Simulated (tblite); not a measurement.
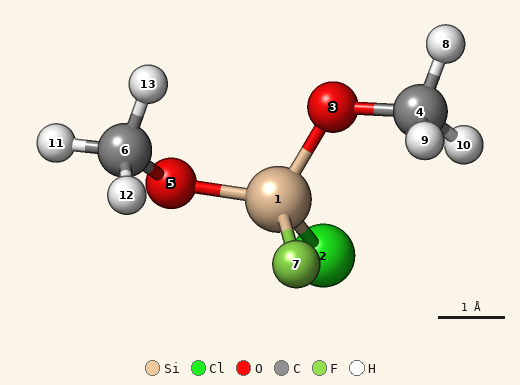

**Figure 1.** The starting structure (ball-and-stick view, seen at a tilt; atoms are numbered from 1 in the order of the input). Bond lengths as drawn: Cl–Si 2.04 Å, C–H 1.07 to 1.11 Å, C–O 1.41 Å, F–Si 1.63 Å and O–Si 1.64 to 1.65 Å.

# Run report: C₂H₆ClFO₂Si, geometry relaxation

C₂H₆ClFO₂Si, SMILES CO[Si](F)(Cl)OC, computed with GFN2-xTB geometry optimisation, gas phase (tblite 0.8.0).

The input
```
{"job": {"kind": "relax", "xc": "GFN2-xTB", "basis": "xTB"}, "charge": 0, "multiplicity": 1}
Si    -0.048211     0.868620     0.009388
Cl    -0.746668     2.488735    -1.008676
O     -0.742249    -0.471361    -0.643421
C     -2.087138    -0.763510    -0.323038
O      1.599557     0.858553    -0.117185
C      2.308040    -0.129933     0.593866
F     -0.468634     0.963123     1.581093
H     -2.368825    -1.678208    -0.861392
H     -2.236707    -0.946578     0.724602
H     -2.765410     0.019725    -0.712232
H      3.365496     0.001690     0.381063
H      2.175476    -0.040920     1.670919
H      2.042276    -1.148269     0.250832
```

The first line tells a small driver script what to run in tblite; the rest is the geometry in Å.

Command:
```bash
OMP_NUM_THREADS=1 python <driver script> task.json out
```

Log
```
step      E/eV     max force
  0    -725.49683    1.827
  1    -725.60923    0.819
  2    -725.65916    0.496
  3    -725.67828    0.304
  4    -725.68559    0.302
  5    -725.69283    0.212
  6    -725.69962    0.250
  7    -725.70530    0.220
  8    -725.71039    0.205
  9    -725.71622    0.188
 10    -725.72233    0.254
 11    -725.72780    0.243
 12    -725.73265    0.158
 13    -725.73769    0.251
 14    -725.74307    0.270
 15    -725.74715    0.169
 16    -725.74925    0.120
 17    -725.75057    0.094
 18    -725.75180    0.099
 19    -725.75347    0.127
 20    -725.75535    0.132
 21    -725.75678    0.086
 22    -725.75768    0.067
 23    -725.75839    0.070
 24    -725.75918    0.075
 25    -725.75990    0.064
 26    -725.76031    0.045
 27    -725.76054    0.035
 28    -725.76075    0.044
 29    -725.76102    0.051
 30    -725.76133    0.048
 31    -725.76163    0.043
 32    -725.76198    0.059
 33    -725.76257    0.075
 34    -725.76369    0.104
 35    -725.76544    0.122
 36    -725.76688    0.092
 37    -725.76765    0.060
 38    -725.76814    0.043
 39    -725.76852    0.046
 40    -725.76885    0.062
 41    -725.76919    0.059
 42    -725.76946    0.041
 43    -725.76964    0.032
 44    -725.76975    0.025
 45    -725.76980    0.019
 46    -725.76985    0.015
 47    -725.76989    0.016
 48    -725.76992    0.018
 49    -725.76995    0.014
 50    -725.76998    0.017
 51    -725.77005    0.028
 52    -725.77017    0.036
 53    -725.77037    0.043
 54    -725.77060    0.044
 55    -725.77081    0.033
 56    -725.77098    0.036
 57    -725.77114    0.034
 58    -725.77124    0.023
 59    -725.77129    0.015
 60    -725.77131    0.014
 61    -725.77134    0.017
 62    -725.77137    0.016
 63    -725.77140    0.015
 64    -725.77144    0.023
 65    -725.77147    0.020
 66    -725.77152    0.020
 67    -725.77158    0.020
 68    -725.77164    0.019
 69    -725.77170    0.019
 70    -725.77175    0.020
 71    -725.77181    0.021
 72    -725.77190    0.021
 73    -725.77201    0.023
 74    -725.77215    0.028
 75    -725.77228    0.026
 76    -725.77240    0.026
 77    -725.77253    0.031
 78    -725.77264    0.036
 79    -725.77272    0.033
 80    -725.77280    0.025
 81    -725.77291    0.021
 82    -725.77298    0.023
 83    -725.77308    0.023
 84    -725.77314    0.016
 85    -725.77317    0.013
 86    -725.77318    0.008
```

Trajectory as extended XYZ (Å, eV, eV/Å), 8 of the 30 frames kept, from step=0 to step=86
```
13
Properties=species:S:1:pos:R:3:forces:R:3 step=0 energy=-725.49683
Si   -0.0482    0.8686    0.0094    0.5730   0.4020  -0.9330
Cl   -0.7467    2.4887   -1.0087    0.3990  -0.5970   0.5580
O    -0.7422   -0.4714   -0.6434    0.3070   0.8190   0.9730
C    -2.0871   -0.7635   -0.3230   -0.6960  -0.4110  -1.2800
O     1.5996    0.8586   -0.1172   -1.7730  -0.2630   0.3540
C     2.3080   -0.1299    0.5939    0.6060  -0.6300  -0.2130
F    -0.4686    0.9631    1.5811    0.1480  -0.0740  -0.5410
H    -2.3688   -1.6782   -0.8614    0.2520   0.0260   0.0410
H    -2.2367   -0.9466    0.7246    0.0010   0.2190   0.4770
H    -2.7654    0.0197   -0.7122    0.3460  -0.1150   0.4400
H     3.3655    0.0017    0.3811    0.1520   0.1860  -0.1090
H     2.1755   -0.0409    1.6709   -0.2210  -0.0230  -0.0080
H     2.0423   -1.1483    0.2508   -0.0950   0.4600   0.2420
13
Properties=species:S:1:pos:R:3:forces:R:3 step=12 energy=-725.73265
Si   -0.0676    0.9024   -0.0113    0.0250  -0.0430   0.0920
Cl   -0.6174    2.5478   -0.9479    0.0000   0.0900  -0.0900
O    -0.7617   -0.4555   -0.5233   -0.1360   0.0300   0.0740
C    -2.1169   -0.7997   -0.3381   -0.1200  -0.0530  -0.0530
O     1.5206    0.7731   -0.1199    0.0370  -0.0330   0.0610
C     2.3251   -0.1531    0.5763    0.1250  -0.0370   0.0130
F    -0.4880    1.0454    1.5423   -0.0260   0.0780   0.1310
H    -2.2921   -1.7116   -0.9017   -0.0480  -0.0940  -0.0160
H    -2.3357   -0.9626    0.7201    0.0790  -0.0110  -0.0580
H    -2.7699   -0.0079   -0.7066   -0.0130   0.0010  -0.0450
H     3.3529    0.0812    0.3177    0.1430  -0.0360  -0.0130
H     2.1892   -0.0618    1.6548   -0.0440   0.0730  -0.0220
H     2.0885   -1.1762    0.2834   -0.0210   0.0330  -0.0730
13
Properties=species:S:1:pos:R:3:forces:R:3 step=24 energy=-725.75918
Si   -0.0786    0.9168    0.0459   -0.0090   0.0600  -0.0070
Cl   -0.5213    2.5639   -0.9580   -0.0260  -0.0100  -0.0310
O    -0.8221   -0.4186   -0.4483    0.0640  -0.0070   0.0040
C    -2.1660   -0.8246   -0.3532   -0.0220   0.0070  -0.0110
O     1.5052    0.7480   -0.0904   -0.0160   0.0250  -0.0020
C     2.3617   -0.1571    0.5652    0.0060  -0.0140   0.0060
F    -0.4863    1.1574    1.5917    0.0020  -0.0170   0.0290
H    -2.2669   -1.7437   -0.9276   -0.0060  -0.0370  -0.0020
H    -2.4271   -1.0049    0.6887   -0.0240  -0.0290   0.0530
H    -2.8353   -0.0660   -0.7570   -0.0040   0.0570  -0.0480
H     3.3820    0.0975    0.2834    0.0100   0.0100  -0.0220
H     2.2450   -0.0684    1.6448    0.0210  -0.0210   0.0370
H     2.1367   -1.1787    0.2606    0.0030  -0.0230  -0.0070
13
Properties=species:S:1:pos:R:3:forces:R:3 step=36 energy=-725.76688
Si   -0.0975    0.9199    0.1108    0.0040   0.0080   0.0030
Cl   -0.5724    2.4868   -1.0080    0.0020  -0.0340   0.0680
O    -0.8069   -0.4525   -0.3294    0.0180  -0.0300   0.0090
C    -2.1653   -0.8181   -0.3619   -0.0120   0.0450   0.0300
O     1.4860    0.7652   -0.0149    0.0540   0.0130  -0.0110
C     2.3807   -0.1641    0.5515   -0.0260   0.0450   0.0000
F    -0.5158    1.2204    1.6446    0.0080   0.0130  -0.0670
H    -2.2404   -1.7398   -0.9339   -0.0050  -0.0760   0.0030
H    -2.5329   -0.9712    0.6531   -0.0150  -0.0420   0.0140
H    -2.7638   -0.0442   -0.8392   -0.0360   0.0640  -0.0540
H     3.3782    0.1151    0.2151    0.0230  -0.0190   0.0140
H     2.3302   -0.1200    1.6403    0.0120  -0.0180  -0.0120
H     2.1471   -1.1758    0.2178   -0.0260   0.0300   0.0020
13
Properties=species:S:1:pos:R:3:forces:R:3 step=51 energy=-725.77005
Si   -0.0939    0.9103    0.1183   -0.0070   0.0080   0.0140
Cl   -0.5994    2.4685   -0.9958   -0.0010  -0.0130   0.0070
O    -0.7985   -0.4752   -0.2951   -0.0140   0.0110   0.0020
C    -2.1651   -0.8162   -0.3643    0.0180   0.0120   0.0170
O     1.4937    0.7835   -0.0019    0.0090  -0.0190   0.0010
C     2.3844   -0.1602    0.5468   -0.0120   0.0160  -0.0010
F    -0.5168    1.2356    1.6444    0.0080  -0.0060  -0.0060
H    -2.2403   -1.7469   -0.9247    0.0050  -0.0130  -0.0010
H    -2.5658   -0.9566    0.6411    0.0060   0.0070  -0.0130
H    -2.7335   -0.0348   -0.8697   -0.0050  -0.0010  -0.0130
H     3.3842    0.1063    0.2060    0.0010   0.0010  -0.0040
H     2.3465   -0.1289    1.6366   -0.0050  -0.0050  -0.0140
H     2.1317   -1.1636    0.2041   -0.0030   0.0020   0.0090
13
Properties=species:S:1:pos:R:3:forces:R:3 step=63 energy=-725.77140
Si   -0.0945    0.9165    0.1442    0.0040   0.0000   0.0010
Cl   -0.6331    2.4672   -0.9630   -0.0010   0.0010   0.0040
O    -0.7977   -0.4738   -0.2521   -0.0050   0.0040  -0.0010
C    -2.1586   -0.8163   -0.3736    0.0000  -0.0020   0.0040
O     1.4904    0.7865   -0.0121    0.0070  -0.0040   0.0080
C     2.3777   -0.1616    0.5347   -0.0030   0.0060   0.0020
F    -0.4757    1.2406    1.6809   -0.0070  -0.0040  -0.0060
H    -2.2058   -1.7752   -0.8880   -0.0050  -0.0100  -0.0060
H    -2.6142   -0.9056    0.6135    0.0070   0.0110   0.0090
H    -2.6965   -0.0619   -0.9489   -0.0050   0.0000  -0.0100
H     3.3773    0.0927    0.1839   -0.0090  -0.0030  -0.0020
H     2.3476   -0.1228    1.6244    0.0070  -0.0050  -0.0070
H     2.1102   -1.1646    0.2019    0.0100   0.0050   0.0060
13
Properties=species:S:1:pos:R:3:forces:R:3 step=75 energy=-725.77228
Si   -0.0971    0.9147    0.1551   -0.0010  -0.0120  -0.0090
Cl   -0.6518    2.4820   -0.9212    0.0220  -0.0030  -0.0040
O    -0.7954   -0.4714   -0.2666   -0.0110   0.0030   0.0010
C    -2.1568   -0.8138   -0.3837   -0.0210  -0.0110  -0.0110
O     1.4883    0.7883    0.0005   -0.0120   0.0100  -0.0030
C     2.3826   -0.1621    0.5307    0.0030  -0.0020   0.0040
F    -0.4837    1.2183    1.6944   -0.0070  -0.0190   0.0030
H    -2.2075   -1.8061   -0.8309    0.0240  -0.0020   0.0080
H    -2.6283   -0.8292    0.5992   -0.0060   0.0050   0.0180
H    -2.6817   -0.1000   -1.0204    0.0140   0.0160   0.0010
H     3.3752    0.0880    0.1576   -0.0070  -0.0100  -0.0050
H     2.3775   -0.1203    1.6203    0.0000   0.0110   0.0110
H     2.1057   -1.1668    0.2108    0.0030   0.0140  -0.0150
13
Properties=species:S:1:pos:R:3:forces:R:3 step=86 energy=-725.77318
Si   -0.1013    0.9087    0.1613   -0.0030   0.0000   0.0010
Cl   -0.6330    2.4971   -0.8953    0.0020  -0.0030   0.0020
O    -0.7974   -0.4708   -0.2844   -0.0010   0.0010  -0.0020
C    -2.1604   -0.8125   -0.3888    0.0030   0.0000   0.0010
O     1.4849    0.7934    0.0136   -0.0020   0.0060  -0.0050
C     2.3867   -0.1580    0.5280   -0.0010   0.0030   0.0000
F    -0.5061    1.1771    1.7027    0.0000   0.0020   0.0000
H    -2.2102   -1.8285   -0.7786    0.0020  -0.0010  -0.0030
H    -2.6391   -0.7691    0.5903   -0.0020   0.0030   0.0010
H    -2.6732   -0.1305   -1.0687   -0.0020  -0.0020   0.0010
H     3.3720    0.0882    0.1344    0.0050  -0.0030  -0.0020
H     2.4024   -0.1117    1.6173    0.0000  -0.0030   0.0060
H     2.1017   -1.1619    0.2138    0.0000  -0.0020  -0.0020
```

Results in brief

- outcome: converged
- total energy: −725.7732 eV
- hardware: 1 CPU thread, shared host
- wall time: 2.9 s
- peak memory: 0.18 GiB

Hardware: one thread of Arm Neoverse V1. The machine was shared with other jobs.
